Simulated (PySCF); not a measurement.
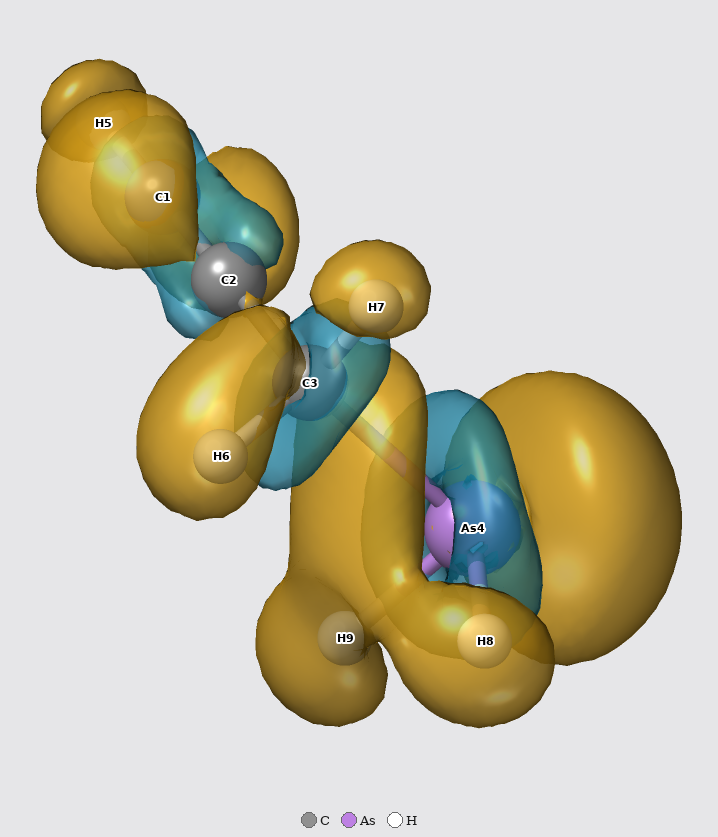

*C₃H₅As, SMILES `C#CC[AsH2]`. Fukui function f⁻ = ρ(N) − ρ(N−1) at fixed geometry, surfaces at ±0.02 e/Å³ (yellow positive, teal negative).*

Method: M06-2X/def2-SVPD; geometry: GFN2-xTB; program: PySCF. No frequency check shows the geometry to be a minimum.

Coordinates in Å:

```
C1      -2.7944   -0.5135   -0.0015
C2      -1.8163    0.1783    0.0015
C3      -0.6165    0.9767    0.0150
As4      1.0127   -0.1895   -0.0578
H5      -3.6682   -1.0941   -0.0042
H6      -0.5917    1.5967    0.9155
H7      -0.6040    1.6320   -0.8630
H8       1.9252    0.9179    0.4031
H9       0.8829   -0.6464    1.3669
```

### On which atoms does the density change most on removal of an electron?

f⁻ (Hirshfeld-condensed) is largest on As4 (0.40); the vertical ionisation energy is 9.53 eV (the stability of the cation's solution wasn't checked). Condensed values hint at sites of electrophilic attack but needn't mark the atom that reacts. Orbital relaxation makes it negative in places (0.16 e in all).

```tsv
atom	f⁻	charge
C1	+0.16	−0.13
C2	+0.05	−0.05
C3	+0.08	−0.11
As4	+0.40	+0.16
H5	+0.05	+0.09
H6	+0.06	+0.06
H7	+0.04	+0.06
H8	+0.08	−0.04
H9	+0.08	−0.03
```

The PySCF run took 4.9 min on 1 thread of Intel(R) Xeon(R) Processor @ 2.50GHz (Skylake/Cascade Lake) (shared host), peak memory 0.71 GiB.
